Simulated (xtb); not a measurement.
## C4H6N: energy and gradient calculation

System: C4H6N, multiplicity 2.
Method: GFN1-xTB (xtb 6.7.1).

The geometry comes from this level: GFN2-xTB.

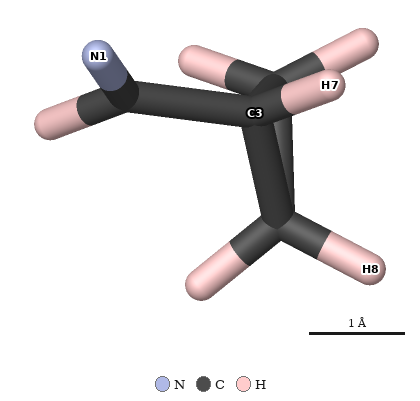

**Figure 1.** The structure (stick view, seen at a tilt; atoms are numbered from 1 in the order of the input).

**The input (mol.coord)**
```
$coord
     -1.487195562819      4.167866556907      2.565567775837  n
     -1.248598742324      2.556988419231      0.926079184634  c
      0.352093771540      0.254961848735      1.028634621418  c
     -0.553255117507     -2.115057067726     -0.257475184480  c
      1.600050006982     -0.664427705418     -1.356464309518  c
     -2.283261590079      2.719656044039     -0.873563695631  h
      1.376287536565      0.068521469279      2.788404280453  h
     -0.175272098059     -3.890341378245      0.672270068836  h
     -2.351537394962     -2.063165188344     -1.220725281986  h
      3.486091165665     -1.423171641717     -1.196650171158  h
      1.284598024998      0.388149745998     -3.076096185666  h
$end
```

Launch command:
```bash
xtb mol.coord --gfn 1 --json --uhf 1 --grad > out.txt 2> xtb.err
```

**Output**
```
* xtb version 6.7.1
   ID    Z sym.   atoms
    1    7 n      1
    2    6 c      2-5
    3    1 h      6-11

           -------------------------------------------------
          |                Calculation Setup                |
           -------------------------------------------------

          program call               : xtb mol.coord --gfn 1 --json --uhf 1 --grad
          coordinate file            : mol.coord
          omp threads                :                     1

           -------------------------------------------------
          |                 G F N 1 - x T B                 |
           -------------------------------------------------

      * Hamiltonian:
        H0-scaling (s, p, d)           1.850000    2.250000    2.000000
        zeta-weighting                 0.000000
      * Dispersion:
        s8                             2.400000
        a1                             0.630000
        a2                             5.000000
        s9                             0.000000
      * Repulsion:
        kExp                           1.500000
        rExp                           1.000000
      * Coulomb:
        alpha                          2.000000
        third order                    atomic
        anisotropic                    false
      * Halogen bond correction:
        rad-scale                      1.300000
        damping                        0.440000

          ...................................................
          :                      SETUP                      :
          :.................................................:
          :  # basis functions                  32          :
          :  # atomic orbitals                  32          :
          :  # shells                           22          :
          :  # electrons                        27          :
          :  # halogen bonds                     0          :
          :  max. iterations                   250          :
          :  Hamiltonian                  GFN1-xTB          :
          :  restarted?                      false          :
          :  GBSA solvation                  false          :
          :  PC potential                    false          :
          :  electronic temp.          300.0000000     K    :
          :  accuracy                    1.0000000          :
          :  -> integral cutoff          0.2500000E+02      :
          :  -> integral neglect         0.1000000E-07      :
          :  -> SCF convergence          0.1000000E-05 Eh   :
          :  -> wf. convergence          0.2000000E-04 e    :
          :  Broyden damping             0.4000000          :
          :  net charge                          0          :
          :  unpaired electrons                  1          :
          ...................................................

 iter      E             dE          RMSdq      gap      omega  full diag
   1    -14.9637690 -0.149638E+02  0.854E+00    3.25       0.0  T
   2    -14.9759015 -0.121326E-01  0.513E+00    3.21       1.0  T
   3    -14.9764987 -0.597142E-03  0.395E-01    3.21       1.0  T
   4    -14.9771376 -0.638962E-03  0.802E-02    3.19       1.0  T
   5    -14.9771863 -0.486903E-04  0.202E-02    3.21       1.5  T
   6    -14.9771890 -0.269109E-05  0.403E-03    3.21       7.5  T
   7    -14.9771891 -0.556635E-07  0.459E-04    3.21      65.6  T
   8    -14.9771891 -0.855119E-09  0.645E-05    3.21     467.7  T
   9    -14.9771891 -0.230500E-10  0.969E-06    3.21    3112.1  T

   *** convergence criteria satisfied after 9 iterations ***

         #    Occupation            Energy/Eh            Energy/eV
      -------------------------------------------------------------
         1        2.0000           -0.7381911             -20.0872
       ...           ...                  ...                  ...
         8        2.0000           -0.5176304             -14.0854
         9        2.0000           -0.5134984             -13.9730
        10        2.0000           -0.5082744             -13.8309
        11        2.0000           -0.4909604             -13.3597
        12        2.0000           -0.4689704             -12.7613
        13        2.0000           -0.4543514             -12.3635
        14        1.0000           -0.3742717             -10.1845 (HOMO)
        15                         -0.2564252              -6.9777 (LUMO)
        16                         -0.1297996              -3.5320
        17                         -0.1296890              -3.5290
        18                         -0.1158701              -3.1530
        19                         -0.0934249              -2.5422
       ...                                ...                  ...
        32                          0.7579483              20.6248
      -------------------------------------------------------------
                  HL-Gap            0.1178465 Eh            3.2068 eV
             Fermi-level           -0.3648300 Eh           -9.9275 eV

 SCC (total)                   0 d,  0 h,  0 min,  0.010 sec
 SCC setup                      ...        0 min,  0.000 sec (  1.026%)
 Dispersion                     ...        0 min,  0.000 sec (  0.398%)
 classical contributions        ...        0 min,  0.000 sec (  0.286%)
 integral evaluation            ...        0 min,  0.002 sec ( 22.601%)
 iterations                     ...        0 min,  0.003 sec ( 25.674%)
 molecular gradient             ...        0 min,  0.005 sec ( 47.935%)
 printout                       ...        0 min,  0.000 sec (  1.943%)

         :::::::::::::::::::::::::::::::::::::::::::::::::::::
         ::                     SUMMARY                     ::
         :::::::::::::::::::::::::::::::::::::::::::::::::::::
         :: total energy             -14.756903899856 Eh    ::
         :: gradient norm              0.021881141894 Eh/a0 ::
         :: HOMO-LUMO gap              3.206766028941 eV    ::
         ::.................................................::
         :: SCC energy               -14.977189086457 Eh    ::
         :: -> electrostatic           0.016901336449 Eh    ::
         :: repulsion energy           0.223632265159 Eh    ::
         :: dispersion energy         -0.003347078558 Eh    ::
         :: halogen bond corr.         0.000000000000 Eh    ::
         :: add. restraining           0.000000000000 Eh    ::
         :: total charge               0.000000000000 e     ::
         :::::::::::::::::::::::::::::::::::::::::::::::::::::

           -------------------------------------------------
          |                Property Printout                |
           -------------------------------------------------

    * Orbital Energies and Occupations

         #    Occupation            Energy/Eh            Energy/eV
      -------------------------------------------------------------
         1        2.0000           -0.7381911             -20.0872
         2        2.0000           -0.6930682             -18.8593
         3        2.0000           -0.6369772             -17.3330
         4        2.0000           -0.6276298             -17.0787
         5        2.0000           -0.6155231             -16.7492
         6        2.0000           -0.5711421             -15.5416
         7        2.0000           -0.5686643             -15.4741
         8        2.0000           -0.5176304             -14.0854
         9        2.0000           -0.5134984             -13.9730
        10        2.0000           -0.5082744             -13.8309
        11        2.0000           -0.4909604             -13.3597
        12        2.0000           -0.4689704             -12.7613
        13        2.0000           -0.4543514             -12.3635
        14        1.0000           -0.3742717             -10.1845 (HOMO)
        15                         -0.2564252              -6.9777 (LUMO)
        16                         -0.1297996              -3.5320
        17                         -0.1296890              -3.5290
        18                         -0.1158701              -3.1530
        19                         -0.0934249              -2.5422
        20                         -0.0913866              -2.4868
        21                         -0.0736245              -2.0034
        22                         -0.0626924              -1.7059
        23                          0.1132028               3.0804
        24                          0.1644178               4.4740
        25                          0.1991946               5.4204
       ...                                ...                  ...
        32                          0.7579483              20.6248
      -------------------------------------------------------------
                  HL-Gap            0.1178465 Eh            3.2068 eV
             Fermi-level           -0.3648300 Eh           -9.9275 eV

  Mulliken/CM5 charges         n(s)   n(p)   n(d)
     1n    -0.31502 -0.43920   1.700  3.615  0.000
     2c     0.17428  0.22260   1.026  2.800  0.000
     3c    -0.01601 -0.07463   1.032  2.984  0.000
     4c    -0.05250 -0.15979   1.006  3.047  0.000
     5c    -0.05245 -0.15975   1.006  3.047  0.000
     6h     0.05453  0.12107   0.945  0.000  0.000
     7h     0.04977  0.11082   0.950  0.000  0.000
     8h     0.04147  0.09652   0.959  0.000  0.000
     9h     0.03721  0.09290   0.963  0.000  0.000
    10h     0.04149  0.09656   0.959  0.000  0.000
    11h     0.03722  0.09291   0.963  0.000  0.000

Wiberg/Mayer (AO) data.
largest (>0.10) Wiberg bond orders for each atom

 ---------------------------------------------------------------------------
     #   Z sym  total        # sym  WBO       # sym  WBO       # sym  WBO
 ---------------------------------------------------------------------------
     1   7 n    2.348 --     2 c    2.083
     2   6 c    3.976 --     1 n    2.083     3 c    0.976     6 h    0.891
     3   6 c    3.941 --     2 c    0.976     7 h    0.972     4 c    0.947
                             5 c    0.947
     4   6 c    3.954 --     5 c    0.996     9 h    0.981     8 h    0.980
                             3 c    0.947
     5   6 c    3.954 --     4 c    0.996    11 h    0.981    10 h    0.980
                             3 c    0.947
     6   1 h    0.997 --     2 c    0.891
     7   1 h    1.004 --     3 c    0.972
     8   1 h    1.005 --     4 c    0.980
     9   1 h    1.004 --     4 c    0.981
    10   1 h    1.005 --     5 c    0.980
    11   1 h    1.004 --     5 c    0.981
 ---------------------------------------------------------------------------

Topologies differ in total number of bonds
Writing topology from bond orders to xtbtopo.mol

 dipole moment from electron density (au)
     X       Y       Z
   0.2605  -1.1370  -0.9806  total (Debye):    3.873

           -------------------------------------------------
          | TOTAL ENERGY              -14.756903899856 Eh   |
          | GRADIENT NORM               0.021881141894 Eh/α |
          | HOMO-LUMO GAP               3.206766028941 eV   |
           -------------------------------------------------

------------------------------------------------------------------------
------------------------------------------------------------------------
 total:
 *  cpu-time:     0 d,  0 h,  0 min,  0.017 sec
 * ratio c/w:     0.999 speedup
 SCF:
 *  cpu-time:     0 d,  0 h,  0 min,  0.010 sec
 * ratio c/w:     0.999 speedup
```

**Standard error**
```
normal termination of xtb
```

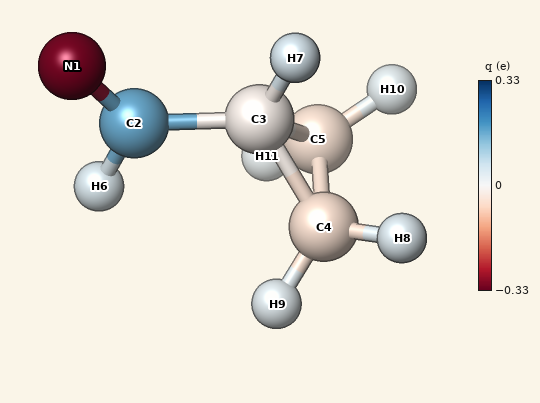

**Figure 2.** Mulliken charges, as the colour of each atom (ball-and-stick view, seen at a tilt; atoms are numbered from 1 in the order of the input). By element: N −0.32, C −0.05 to +0.17 and H +0.04 to +0.05 e.

**Results in brief**

| quantity | value |
| --- | --- |
| outcome | converged |
| electrons treated | 27 |
| total energy | −14.756904 hartree |
| dispersion energy | −0.003347 hartree |
| basis functions | 32 |
| largest force | 0.810 eV/Å |
| dipole moment | 3.87 D |
| hardware | 1 thread of Intel Xeon @ 2.50GHz (Skylake/Cascade Lake), 16 GiB of memory available, shared host |
| peak memory | 0.069 GiB |
